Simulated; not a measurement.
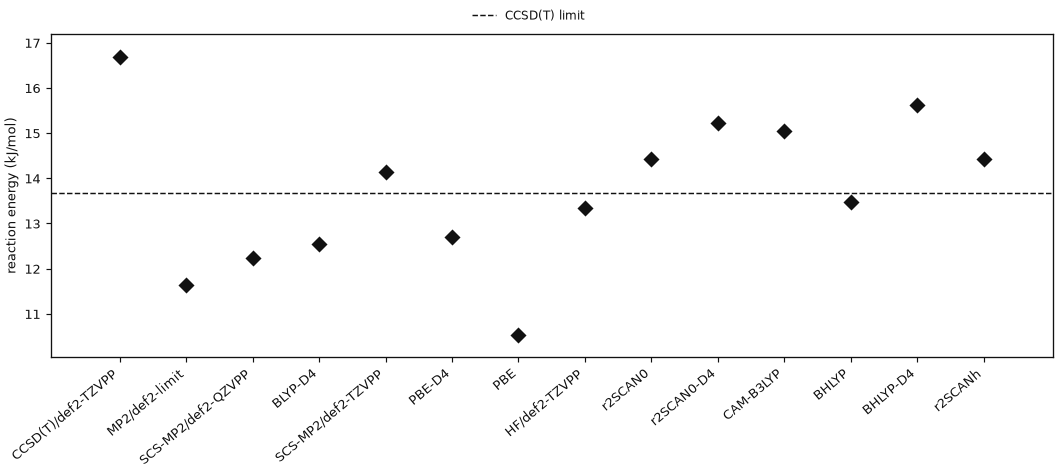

Electronic reaction energy of C₂H₇AlFN (C[N](C)[AlH][F]) + KHS ([SH][K]) → CH₃KS (C[S][K]) + CH₅AlFN (C[NH][AlH][F]) (SMILES in brackets) at several levels (functionals in def2-TZVPP unless a basis is named), isolated molecules at PBE0-D4 triple-zeta geometries, minima by their frequencies, no zero-point or thermal terms. The line is frozen-core CCSD(T) at the basis limit (MP2 extrapolated from triple and quadruple zeta, plus CCSD(T) less MP2 in a smaller set). No dispersion term is added to PBE, r2SCAN0, CAM-B3LYP, BHLYP and r2SCANh. The distance of CCSD(T)/def2-TZVPP, SCS-MP2/def2-QZVPP and SCS-MP2/def2-TZVPP to the limit includes basis error.

**What do zero-point energy and temperature add?**

Zero-point change 5.5 kJ/mol; at 298.15 K and 1 bar the CCSD(T) limit plus thermal terms gives an enthalpy of reaction of 19.9 and a free energy of 9.7 kJ/mol (harmonic PBE0-D4 modes, ideal gas).

**Give the values.**

| level | kJ/mol | less CCSD(T) limit |
| --- | --- | --- |
| CCSD(T)/def2-TZVPP | 16.7 | 3.0 |
| MP2/def2-limit | 11.6 | −2.0 |
| SCS-MP2/def2-QZVPP | 12.2 | −1.4 |
| BLYP-D4 | 12.6 | −1.1 |
| SCS-MP2/def2-TZVPP | 14.1 | 0.4 |
| PBE-D4 | 12.7 | −1.0 |
| PBE | 10.5 | −3.1 |
| HF/def2-TZVPP | 13.4 | −0.3 |
| r2SCAN0 | 14.4 | 0.7 |
| r2SCAN0-D4 | 15.2 | 1.5 |
| CAM-B3LYP | 15.0 | 1.4 |
| BHLYP | 13.5 | −0.2 |
| BHLYP-D4 | 15.6 | 1.9 |
| r2SCANh | 14.4 | 0.7 |
| CCSD(T) limit | 13.7 | 0.0 |

Caveats: no scalar relativity up to krypton; outer-core shells are correlated without core-valence functions, which makes the correlated values less sure; one conformer of each flexible molecule.
